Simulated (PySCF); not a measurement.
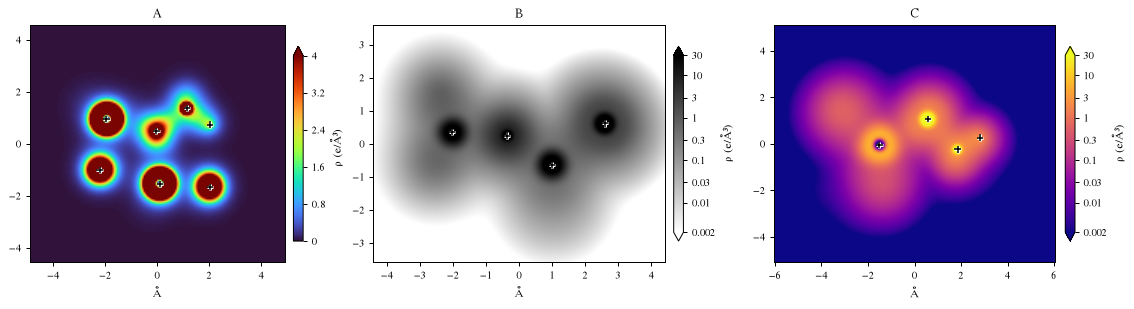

The electron density of 3 systems, each on a plane through atoms (crosses mark nuclei in the plane).

The calculation used PySCF 2.14.0, CAM-B3LYP/def2-SVPD, SCF density, gas phase, scalar-relativistic core potentials on the heavy atoms.

System 1: Cl3H3OSi2, the plane of atoms Cl3, Si1 and O5. Geometry: PBE0-D3(BJ)/def2-SVP.

```xyz
9

Si   -0.8845   -1.0445    0.6475
Cl   -0.6787   -0.6597    2.6412
Cl   -0.8107   -3.0537    0.3382
Cl   -2.6925   -0.3307    0.0224
O     0.3121   -0.3370   -0.1797
Si    1.0583    1.0466   -0.7505
H     2.4438    0.6756   -1.1422
H     0.3055    1.5577   -1.9297
H     1.0794    2.0762    0.3271
```

System 2: C3H9S4Ta (SMILES C[S][Ta](=[S])([S]C)[S]C), the plane of atoms Ta1, S13 and C14. Geometry: PBE0-D3(BJ)/def2-SVP; core potentials replace the inner electrons of Ta.

```tsv
atom	x (Å)	y (Å)	z (Å)
Ta	0.0827	0.0035	-0.3772
S	0.1413	-0.0260	1.7848
S	2.1770	-0.5873	-1.2724
C	2.8801	-1.8324	-0.1336
H	3.0275	-1.3930	0.8610
H	3.8445	-2.1435	-0.5562
H	2.2168	-2.7036	-0.0610
S	-0.5780	2.1298	-1.1269
C	-0.0662	3.3712	0.1103
H	-0.5282	3.1476	1.0799
H	-0.4104	4.3479	-0.2551
H	1.0260	3.3838	0.2114
S	-1.4946	-1.5640	-1.1331
C	-2.8762	-1.5315	0.0619
H	-2.5227	-1.8321	1.0564
H	-3.6305	-2.2426	-0.3010
H	-3.3178	-0.5280	0.1109
```

System 3: CH3F6NSn2, the plane of atoms F4, Sn1 and N5. Geometry: PBE0-D3(BJ)/def2-SVP; core potentials replace the inner electrons of Sn.

```xyz
13

Sn    1.8795   -0.2257   -0.2160
F     3.2294    1.1218   -0.2056
F     2.8632   -1.8341    0.0807
F     1.0529   -0.2739   -2.0162
N     0.0295    0.0705    0.4063
C    -0.4883    0.1831    1.7635
Sn   -1.1713    0.0405   -1.2429
F    -1.4548   -1.6289   -2.1282
F    -1.1189    1.5175   -2.4534
F    -2.8430    0.3195   -0.3210
H    -0.3511   -0.7436    2.3439
H    -1.5686    0.3798    1.7009
H    -0.0279    1.0212    2.3102
```

> Match each panel to its system.

Panel A is system 3, CH3F6NSn2: the plane holds Sn, F, N, C and H. C–N (1.46 Å): ρ is about 1.9 e/Å³ halfway. Panel B is system 1, Cl3H3OSi2: the plane holds Si, Cl and O. Si–O (1.62 Å): ρ at the midpoint is about 1.2 e/Å³. Panel C is system 2, C3H9S4Ta: the plane holds Ta, S, C and H. C–S (1.83 Å): ρ at the midpoint is about 1.2 e/Å³.

Run times: 3 timed runs behind this (TDDFT CAM-B3LYP/def2-SVPD; inputs of 9 to 17 atoms) took 1.8 to 3.8 min of wall time each, on one thread of Arm Neoverse V1 or Arm Neoverse V2. The hosts were shared with other jobs.
